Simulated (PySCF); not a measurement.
The calculation's input:

```
{"job": {"kind": "nmr", "xc": "PBE0", "basis": "pcSseg-1"}, "charge": 0, "multiplicity": 1}
C      0.374787     1.504341    -0.917509
C     -0.031320     0.471299    -0.162416
B     -1.442251     0.445028     0.507515
C     -1.860682    -0.790104     1.376049
O      0.741194    -0.633291     0.085075
C      2.026693    -0.695795    -0.478241
H      1.335668     1.569868    -1.400347
H     -0.284018     2.338548    -1.068835
H     -2.152101     1.359477     0.337283
H     -1.151727    -0.936097     2.190437
H     -1.801351    -1.704244     0.786100
H     -2.857790    -0.728531     1.803742
H      2.450534    -1.645381    -0.154391
H      1.987195    -0.671396    -1.573053
H      2.660755     0.124268    -0.123114
```

Command:

```sh
OMP_NUM_THREADS=1 python probes_run.py task.json out
```

Geometry: GFN2-xTB.

Level of theory: PBE0/pcSseg-1, SCF density, gas phase, non-relativistic (PySCF 2.14.0).

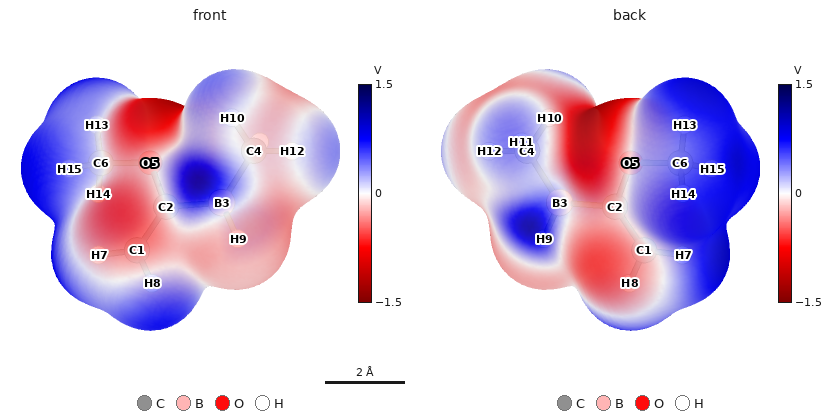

C$_{4}$H$_{9}$BO (SMILES C=C(BC)OC). The electrostatic potential painted on the density surface at 0.002 e/bohr³, seen from the front and from behind; red is negative and blue positive.

Describe the electrostatic potential map.

The most negative region (about −1.2 V) lies over O5, the most positive (about +1.0 V) over B3 and H7. O5 is a likely acceptor of a hydrogen bond.

How polar is the molecule by this calculation?

Its dipole moment is 1.58 D.

Time and hardware: the PBE0/pcSseg-1 NMR shielding run behind this (15 atoms in its input) took 37 s (wall time) on one thread of Arm Neoverse N1, with a peak memory of 0.7 GiB. The host was shared with other jobs, which can slow a run.
